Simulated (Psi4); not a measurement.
**SVWN5/def2-SVPD run of ZnH2S (SMILES [SH][ZnH])**

What is the energy change on altering one bond length of ZnH2S at SVWN5/def2-SVPD? 

The calculation is run with Psi4 1.11.

2 further runs of the same task are left out: 1 that didn't finish, 1 set aside as unsound or not needed.

### 1 The structure to begin with

ZnH2S has 4 atoms, charge 0, and is taken as a singlet. SMILES: `[SH][ZnH]`. Geometry: relaxed at PBE0-D4/def2-TZVP.

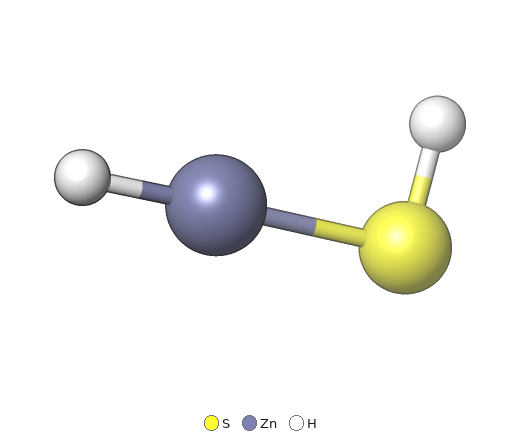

Viewed from a chosen angle; sulfur yellow, zinc blue, hydrogen white.

### 2 Energy and gradient at SVWN5/def2-SVPD

h2szn.xyz reads:

```xyz
4
H2SZn
S     -0.078900    -1.468800     0.308900
Zn    -0.340600     0.563600    -0.412000
H      1.019100    -1.144800     1.014800
H     -0.544000     1.989700    -0.932000
```

run.py reads:

```python
import psi4

psi4.set_memory(1600000000)
psi4.set_num_threads(1)
psi4.core.set_output_file('output.dat', False)

with open('h2szn.xyz') as f:
    atoms = ''.join(f.readlines()[2:])
molecule = psi4.geometry('0 1\n' + atoms + 'symmetry c1')

options = {'basis': 'def2-SVPD', 'reference': 'rks', 'puream': True, 'e_convergence': 1e-09, 'd_convergence': 1e-08, 'scf_type': 'pk', 'dft_radial_points': 99, 'dft_spherical_points': 590}
psi4.set_options(options)

energy_value = psi4.gradient("scf", dft_functional={"name": "SVWN5", "x_functionals": {"LDA_X": {}}, "c_functionals": {"LDA_C_VWN": {}}})
print('gradient / Eh bohr^-1')
print(energy_value.np.round(6))
```

The run is started by

```sh
$ python run.py
```

output.dat:

```text
[...]
  Running in c1 symmetry.
[...]
  Nuclear repulsion =  142.095423397172056
[...]
  Multiplicity = 1
[...]
  Nalpha       = 24
  Nbeta        = 24
[...]
    Number of basis functions: 77
[...]
   @RKS iter   1: -2171.97072867101951   -7.31515e-01   3.11274e-02 ADIIS/DIIS
[...]
   @RKS iter  13: -2174.16008839275810   -1.95541e-11   9.77936e-09 DIIS
[...]
    Orbital Energies [Eh]
    ---------------------
    Doubly Occupied:
       1A   -345.060879     2A    -87.690310     3A    -41.644789
       4A    -36.780818     5A    -36.780726     6A    -36.780054
       7A     -7.638210     8A     -5.699529     9A     -5.695868
      10A     -5.690988    11A     -4.627776    12A     -3.078976
      13A     -3.078078    14A     -3.077116    15A     -0.655613
      16A     -0.470967    17A     -0.454179    18A     -0.451194
      19A     -0.447852    20A     -0.447599    21A     -0.362542
      22A     -0.320177    23A     -0.270433    24A     -0.231793
[...]
  @RKS Final Energy: -2174.16008839275810
   => Energetics <=
    Nuclear Repulsion Energy =            142.0954233971720555
    One-Electron Energy =               -3314.6052820259869804
    Two-Electron Energy =                1091.5062551953169532
    DFT Exchange-Correlation Energy =     -93.1564849592602400
    Empirical Dispersion Energy =           0.0000000000000000
    VV10 Nonlocal Energy =                  0.0000000000000000
    Total Energy =                      -2174.1600883927580981
[...]
 Multipole Moments:
 ------------------------------------------------------------------------------------
     Multipole            Electronic (a.u.)      Nuclear  (a.u.)        Total (a.u.)
 ------------------------------------------------------------------------------------
 L = 1.  Multiply by 2.5417464519 to convert [e a0] to [Debye]
 Dipole X            :         -1.1056931            1.2672240            0.1615309
 Dipole Y            :          1.9731540           -1.5254822            0.4476719
 Dipole Z            :         -1.3133292            1.3123578           -0.0009714
 Magnitude           :                                                    0.4759236
[...]
  -Total Gradient:
     Atom            X                  Y                   Z
    ------   -----------------  -----------------  -----------------
       1        0.009985995295    -0.000789821863     0.007399457731
       2       -0.000397919515    -0.000511142351    -0.000154576718
       3       -0.009038630502    -0.003307100406    -0.005643226684
       4       -0.000550967674     0.004608009138    -0.001602736031
[...]
```

The script printed:

```text
gradient / Eh bohr^-1
[[ 0.009986 -0.00079   0.007399]
 [-0.000398 -0.000511 -0.000155]
 [-0.009039 -0.003307 -0.005643]
 [-0.000551  0.004608 -0.001603]]
```

Wall time 11 s (1 thread of Intel Xeon Platinum 8259CL at 2.50GHz (Skylake/Cascade Lake), shared host); peak memory 0.4 GiB.

### 3 The distorted shape: the energy at SVWN5/def2-SVPD

h2szn.xyz reads:

```xyz
4
H2SZn
S     -0.957300    -1.728000    -0.255820
Zn    -1.219000     0.304400    -0.976720
H      1.019100    -1.144800     1.014800
H     -1.422400     1.730500    -1.496720
```

run.py reads:

```python
import psi4

psi4.set_memory(1600000000)
psi4.set_num_threads(1)
psi4.core.set_output_file('output.dat', False)

with open('h2szn.xyz') as f:
    atoms = ''.join(f.readlines()[2:])
geom = psi4.geometry('0 1\n' + atoms + 'symmetry c1')

options = {'basis': 'def2-SVPD', 'puream': True, 'e_convergence': 1e-09, 'd_convergence': 1e-08, 'scf_type': 'pk', 'dft_radial_points': 99, 'dft_spherical_points': 590}
psi4.set_options(options)

e, wfn = psi4.energy('scf', dft_functional={"name": "SVWN5", "x_functionals": {"LDA_X": {}}, "c_functionals": {"LDA_C_VWN": {}}}, return_wfn=True)
psi4.oeprop(wfn, 'WIBERG_LOWDIN_INDICES', 'MAYER_INDICES', 'LOWDIN_CHARGES', title='SCF')
print('E =', round(e, 9))
```

The run is started by

```sh
$ python run.py
```

output.dat:

```text
[...]
  Running in c1 symmetry.
[...]
  Nuclear repulsion =  137.966004794112678
[...]
  Multiplicity = 1
[...]
  Nalpha       = 24
  Nbeta        = 24
[...]
    Number of basis functions: 77
[...]
   @RKS iter   1: -2171.54513213649761   -5.35670e-01   3.17562e-02 ADIIS/DIIS
[...]
   @RKS iter  16: -2174.03979559943991   -1.45519e-11   2.98668e-09 DIIS
[...]
    Orbital Energies [Eh]
    ---------------------
    Doubly Occupied:
       1A   -345.060540     2A    -87.716732     3A    -41.644462
       4A    -36.780628     5A    -36.780431     6A    -36.779561
       7A     -7.659749     8A     -5.724875     9A     -5.716606
      10A     -5.711475    11A     -4.627163    12A     -3.078268
      13A     -3.077735    14A     -3.076253    15A     -0.623033
      16A     -0.465074    17A     -0.452896    18A     -0.450548
      19A     -0.446660    20A     -0.446580    21A     -0.322146
      22A     -0.293457    23A     -0.269719    24A     -0.230150
[...]
  @RKS Final Energy: -2174.03979559943991
   => Energetics <=
    Nuclear Repulsion Energy =            137.9660047941126777
    One-Electron Energy =               -3306.2198287388878271
    Two-Electron Energy =                1087.2092457324013139
    DFT Exchange-Correlation Energy =     -92.9952173870665604
    Empirical Dispersion Energy =           0.0000000000000000
    VV10 Nonlocal Energy =                  0.0000000000000000
    Total Energy =                      -2174.0397955994399126
[...]
 Multipole Moments:
 ------------------------------------------------------------------------------------
     Multipole            Electronic (a.u.)      Nuclear  (a.u.)        Total (a.u.)
 ------------------------------------------------------------------------------------
 L = 1.  Multiply by 2.5417464519 to convert [e a0] to [Debye]
 Dipole X            :         -1.9214172            2.1070721            0.1856549
 Dipole Y            :          1.6981332           -1.2776581            0.4204750
 Dipole Z            :         -1.8287652            1.8522930            0.0235278
 Magnitude           :                                                    0.4602397
[...]
```

The script printed:

```text
E = -2174.039795599
```

Run time: 8.1 s. Hardware: 1 thread of Intel Xeon Platinum 8259CL at 2.50GHz (Skylake/Cascade Lake), shared host; peak memory 0.4 GiB.

### 4 Results

At SVWN5/def2-SVPD:

```
                                                         quantity           value
                                        first shape: total energy  -2174.16009 Eh
                                       first shape: dipole moment          1.21 D
                                         first shape: HOMO energy        -6.31 eV
                                         first shape: LUMO energy        -1.71 eV
                                       first shape: HOMO–LUMO gap         4.60 eV
                            first shape: largest force on an atom      0.640 eV/Å
                                    distorted shape: total energy  -2174.03980 Eh
                                   distorted shape: dipole moment          1.17 D
                                     distorted shape: HOMO energy        -6.26 eV
                                     distorted shape: LUMO energy        -5.29 eV
                                   distorted shape: HOMO–LUMO gap         0.98 eV
energy change with the S1–H3 bond stretched from 1.345 to 2.421 Å        3.273 eV
```

In words: One bond (distorted shape) is far stretched, which a spin-restricted single reference describes badly; a broken-symmetry solution may lie lower. With the S1–H3 bond stretched from 1.345 to 2.421 Å the energy rises by 3.27 eV (75 kcal/mol). The first shape isn't relaxed at this level, so the change isn't measured from a minimum. A restricted reference can't describe the breaking bond well at this length. The largest force (first shape) is 0.64 eV/Å: the shape isn't a stationary point for this species at this level.
